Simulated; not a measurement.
# Be3Ge2: from a guess to a relaxed structure, part 2 of 2

Where does this trial cell of Be3Ge2 go when cell and atoms are let free?

DFT PBE, scalar-relativistic, plane waves, PAW. Earlier steps stand in the parts before.

## 4. Final relaxation

The end of the coarse run is made exact in the group found at a tolerance of 0.06 Å and reduced to its primitive cell.

The input, input.yaml:

```yaml
crystal:
  lattice:
    - [4.5459864836, 0.0, 0.0]
    - [0.0, 4.5459864836, 0.0]
    - [0.0, 0.0, 4.2484194316]
  atoms:
    - { symbol: Be, position: [0.5, 0.5, 0.5] }
    - { symbol: Be, position: [0.0, 0.0, 0.7552505335] }
    - { symbol: Be, position: [0.0, 0.0, 0.2447494665] }
    - { symbol: Ge, position: [0.0, 0.5, 0.5] }
    - { symbol: Ge, position: [0.5, 0.0, 0.5] }
basis:
  ecutwfc: 420
kpoints:
  mp_grid: { grid: [8, 8, 10] }
hamiltonian:
  xc: pbe
scf:
  occupations: { method: gaussian, width: 0.1 }
output:
  forces: true
  stress: true
  eigenvalues: true
  write_density: true
  write_potential: true
  elf: true
  volumetric_format: npy
relax:
  adjacent_minimum: "off"
  f_tol: 0.01
  max_steps: 80
  cell: { stress_tol: 0.05 }
```

Started as:

```sh
dft run input.yaml --threads 1 --pin off --max-ram 2048MiB --backend cpu --events-out ev --progress --plain --runs-dir out
```

Standard output (excerpt; [...] marks lines left out):

```text
Warning: RAYON_NUM_THREADS=1 ignored (pool sized by the plan → 1); use --threads N
[...]
Pseudopotentials: kind: paw
Pseudopotential: Be, paw, valence charge 2, recommended cutoff 420 eV (normal), Be.paw
Pseudopotential: Ge, paw, valence charge 14, recommended cutoff 420 eV (normal), Ge.paw
Functional definition: PBE
[...]
Crystal: 5 atoms, lattice volume = 87.798 Å³
Basis set: ecut = 420 eV, 1719 PW (Γ), exchange–correlation on 64×64×60 points (8 copies of the dense FFT grid, shifted against one another)
Bands: 22, of which v1, the nominal top of the filled ones, is band 17 counted from 1 (16 counted from 0)
Symmetry: 16 space group operations
Space group: P4/mmm (ITA 123), of the structure as read, at distance tolerance 4.4e-5 Å
k-points: 90 of 640
[...]
SCF iter   1: F=—  HF=-8863.983836 eV  |F-HF|=—  |Δ(HF+E_count)|=         —  Δρ=3.13e-3  dr2=2.19e-2  ethr=1.77e-3  ⟨swp⟩=6.3  Hψ=9650  notcnv=0
[...]
--- Stress (GPa, compression-positive) ---
        0.017758       0.000000       0.000000
        0.000000       0.017758       0.000000
        0.000000       0.000000       0.012036
  P = ⅓ Tr σ = 0.0159 GPa (0.159 kbar)
--- Band table (eV; the first three rows and the last of 90) ---
[... band rows left out ...]
[...]
--- Relaxed structure (3 steps of the walk, 3 accepted, 1 SCFs on fresh bases) ---
  F+E_penalty+E_count = -8863.98317408 eV   max|allowed force component| = 5.114e-3 eV/Å   (the final SCF, on the basis selected at the relaxed cell)
  cell:  # Å, volume = 88.1877 Å³
    - [4.5331092141476805, -1.9698843813731447e-34, 0.0]
    - [-1.9698843813731447e-34, 4.5331092141476805, 0.0]
    - [0.0, 0.0, 4.291563026150997]
  atoms:
    - { symbol: Be, position: [0.5, 0.5, 0.5] }
    - { symbol: Be, position: [-4.5542913461914523e-35, -1.5887062835551578e-36, 0.7564720474266703] }
    - { symbol: Be, position: [-2.1712319208587151e-35, 6.35482513422063e-36, 0.24352795257332976] }
    - { symbol: Ge, position: [3.918808832769388e-35, 0.5, 0.5] }
    - { symbol: Ge, position: [0.5, -2.0123612925031988e-35, 0.5] }
```

It took 24 s on 1 thread of Intel Xeon Platinum 8559C (Emerald Rapids), shared host; peak memory 0.52 GiB.

The steps of the relaxation:

```csv
step,E - E(step 1) (eV/cell),largest force component (eV/Å),pressure (GPa),volume (Å³)
1,0.0000,0.0783,-0.01,87.80
2,-0.0031,0.0075,0.08,87.97
3,-0.0033,0.0052,0.02,88.19
4,-0.0034,0.0051,0.02,88.19
```

Step 1 is the start. Step 4 repeats the geometry before it on a plane-wave basis chosen anew for that cell, so its energy need not be comparable with the rows above.

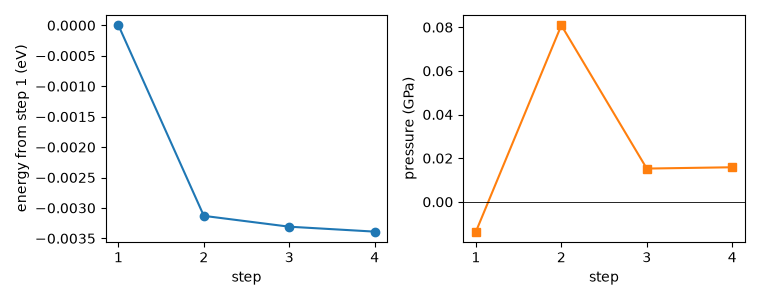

Energy and pressure along the relaxation.

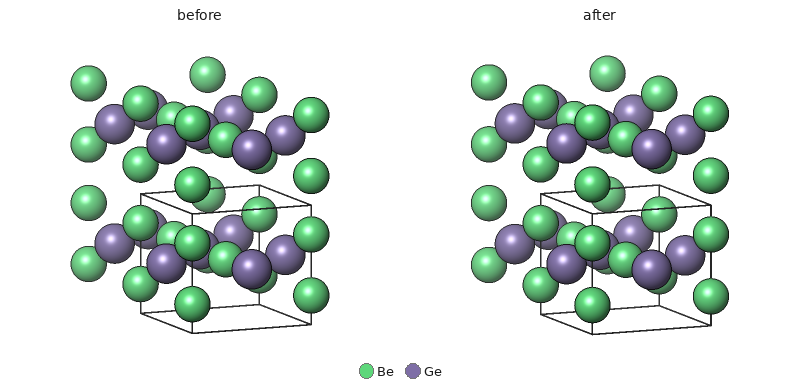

Before and after, at one scale. The change is too small to see at this scale.

|  | before | after | change |
| --- | --- | --- | --- |
| a (Å) | 4.546 | 4.533 | -0.3 % |
| b (Å) | 4.546 | 4.533 | -0.3 % |
| c (Å) | 4.248 | 4.292 | +1.0 % |
| volume (Å³/atom) | 17.56 | 17.64 | +0.4 % |
| shortest distance (Å) | 2.080 | 2.090 | +0.5 % |
| space group (0.01 Å) | P4/mmm | P4/mmm | same |

The run keeps the 16 symmetry operations of the start, so it could not have lowered the symmetry.

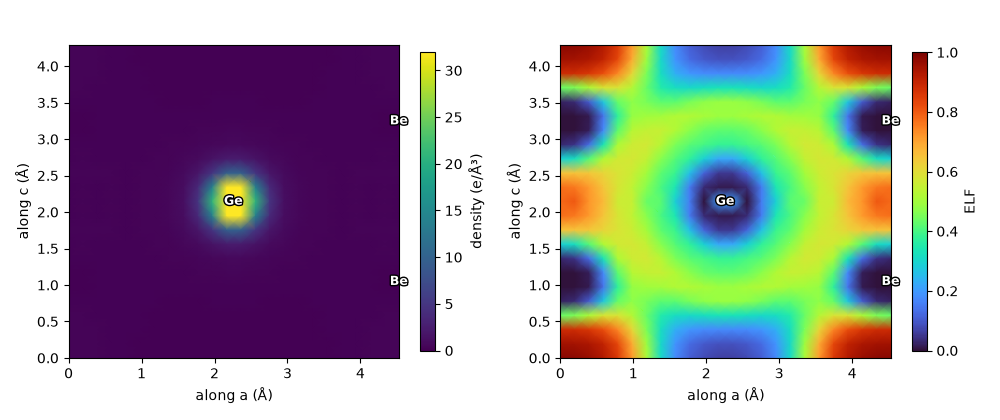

Density (left) and ELF (right) in a lattice plane of the grid's cell (edges 4.53 and 4.29 Å, at 0.000 of the third edge), which holds Be and Ge. Only atoms in the plane are labelled; the density scale stops at 31.95 e/Å³. Both are smooth fields of the valence electrons: close to the nuclei they are not physical.

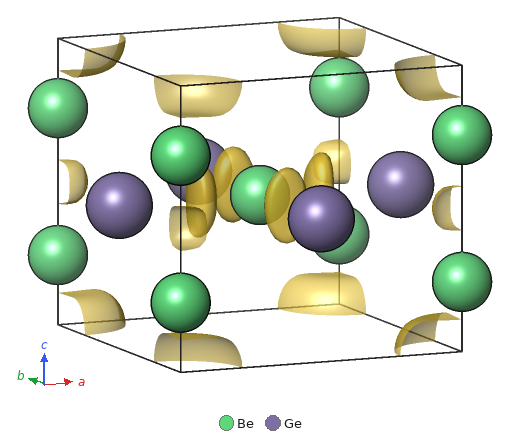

Surface of ELF = 0.71, drawn in one cell.

Outside the cores ELF peaks at 0.98 on the Be–Be line, 1.0 Å from Be; 0.77 on the Be–Ge line, 0.9 Å from Be; 0.52 beside Ge, off the lines to its neighbours, 1.3 Å from Ge.

## 5. Results

This closing draws on all 2 parts. Changes of volume or cell count from the first structure of part 1.

| quantity | value |
| --- | --- |
| symmetry at the end (tolerance 0.05 Å) | space group P4/mmm (No. 123) |
| conventional cell | a = 4.533 Å, b = 4.533 Å, c = 4.292 Å, α = 90.00°, β = 90.00°, γ = 90.00° |
| volume | 17.64 Å³/atom |
| energy over the elements | +0.86 eV/atom |
| gap on the mesh | none (metal) |

**Reading.** The space group P4/mmm (No. 123) is kept, and the volume per atom grows by 48.6 % from the first guess. With a positive formation energy it can't be a ground state. No finished test with a distortion of lower symmetry is shown, so the end may be a saddle point.
